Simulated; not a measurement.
# C₂H₄ClF: what the fields show

The calculation's input:

```
crystal:
  periodic: [false, false, false]
  atoms:
    - {symbol: Cl, position_ang: [-1.898693, -0.252576, 0.822547]}
    - {symbol: C, position_ang: [-0.588888, -0.057157, -0.371408]}
    - {symbol: F, position_ang: [-0.553971, -1.169434, -1.158194]}
    - {symbol: H, position_ang: [-0.881849, 0.785942, -0.998675]}
    - {symbol: C, position_ang: [0.734719, 0.137445, 0.304861]}
    - {symbol: H, position_ang: [1.512400, 0.240605, -0.455112]}
    - {symbol: H, position_ang: [0.714878, 1.037138, 0.919615]}
    - {symbol: H, position_ang: [0.961402, -0.721964, 0.936465]}
basis:
  gaussian: {orbitals: def2-TZVPP}
hamiltonian: {xc: pbe0, dispersion: d4}
output: {orbitals: {seedname: orbitals}}
```

Launched as:

```sh
dft run in.yaml --threads 2 --pin off --events-out ev --progress --plain --max-ram 4352MiB
```

The reactant side of a reaction path; geometry: PBE0-D4/def2-TZVP.

Level of theory: RKS PBE0-D4/def2-TZVPP.

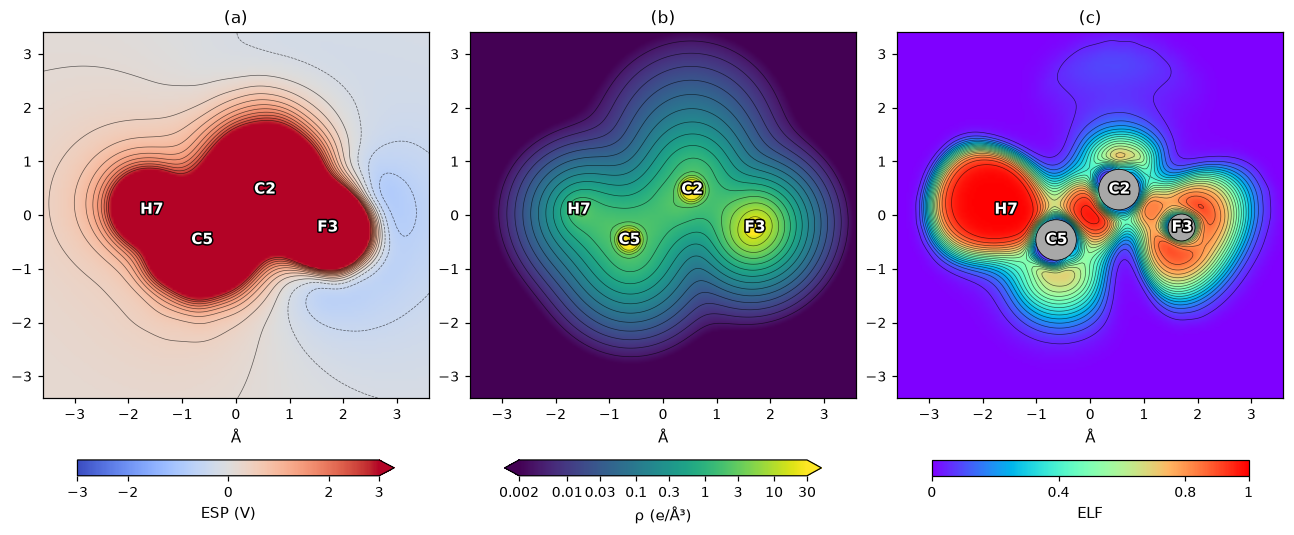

Figure 1. (a) electrostatic potential; (b) total electron density; (c) electron localisation function on the plane of atoms C2, C5 and H7. Grey discs cover the atomic cores in the ELF map.

Question: Describe what can be read from this map.

Answer: The plane passes through C, F and H nuclei. C–F (1.36 Å): ρ at the midpoint is about 2.2 e/Å³, with its minimum of 1.8 e/Å³ about 0.5 Å from C; the ELF peaks at about 0.85 between the atoms; a polar covalent bond. C–C (1.50 Å): ρ is about 1.8 e/Å³ halfway; the ELF peaks at about 0.95 between the atoms, as expected for localised, covalent bonding. C–H (1.09 Å): the density is about 2 e/Å³ at the midpoint; the ELF climbs to about 1 towards the hydrogen, as it does in any bond to H; an ordinary covalent bond to hydrogen. The ELF also peaks beside F3, away from the bonds: lone-pair regions. In this plane, outside the dense part of the molecule, the potential is most negative (−0.9 V) near F3.

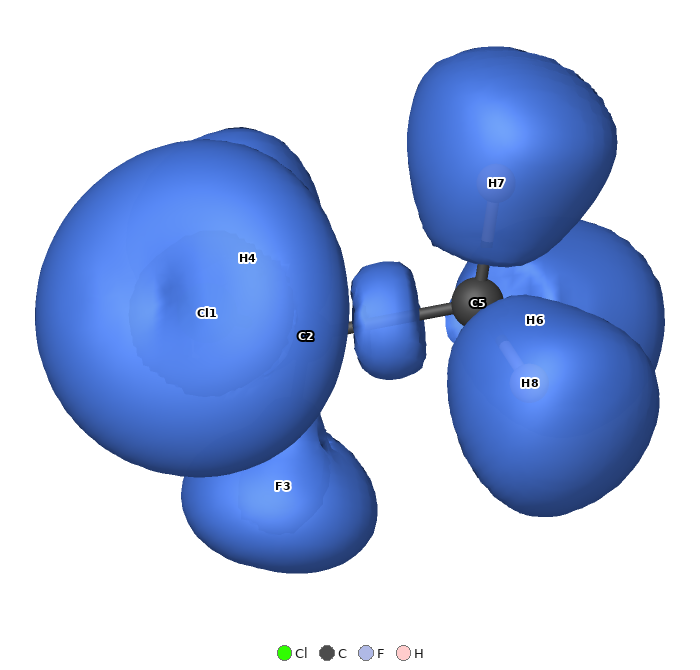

Figure 2. Isosurface of the electron localisation function at 0.75 (blue), seen at an oblique angle. Core shells and regions of very low density are left out.

Question: What do the ELF domains correspond to?

Answer: At this value the surface marks out one region between bonded C–C atoms (shared pairs), four regions around hydrogen nuclei, one region on Cl in which the atom's valence shell and bonds are merged and one region on F in which the atom's valence shell and bonds are merged.

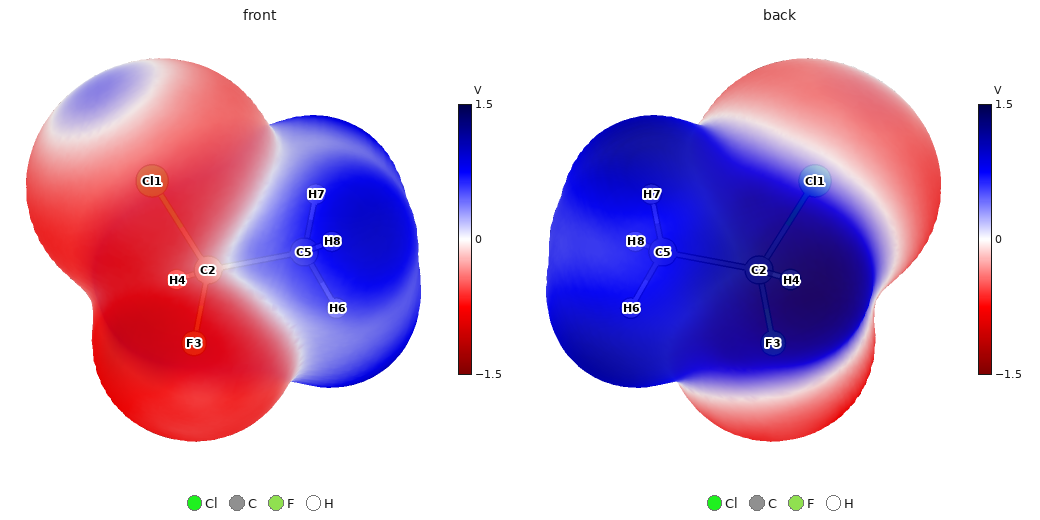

Figure 3. The electrostatic potential painted on the density surface at 0.002 e/bohr³, seen from the front and from behind; the colour scale runs from red (negative) to blue (positive).

Question: Which sites attract a positive test charge, and which a negative one?

Answer: A positive charge is drawn to the negative regions and a negative charge to the positive ones. The most negative region (about −0.9 V) lies over F3, the most positive (about +1.3 V) over H4. Cl1 shows a σ-hole: about +0.3 V at the tip opposite its bond, against about −0.5 V on its flanks.

Time and hardware: the PBE0-D4/def2-TZVPP run behind this (8 atoms in its input) took 2.8 s on 2 threads of Arm Neoverse V1. The host was shared with other jobs. The program was a development build.
